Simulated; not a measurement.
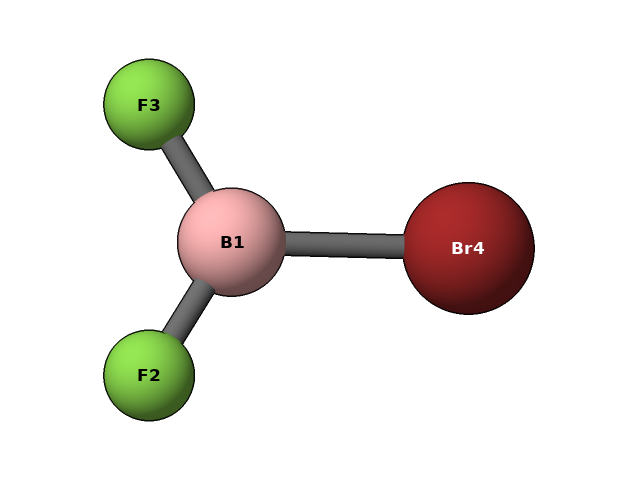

The questions are on Mulliken charges. Computed geometry: PBE0-D4/def2-TZVP optimisation. Method: RKS PBE0-D4/def2-TZVP.

List the Mulliken charges.

```tsv
atom	value (e)
B1	0.47
F2	−0.20
F3	−0.20
Br4	−0.07
```

Mulliken values depend strongly on the basis set and can even reverse the polarity of a bond.

The PBE0-D4/def2-TZVP vibrational analysis behind this (4 atoms in its input) took 7.5 s (wall time) on 4 threads of Arm Neoverse V2. The host was shared, so the time is rough. The program was a development build.
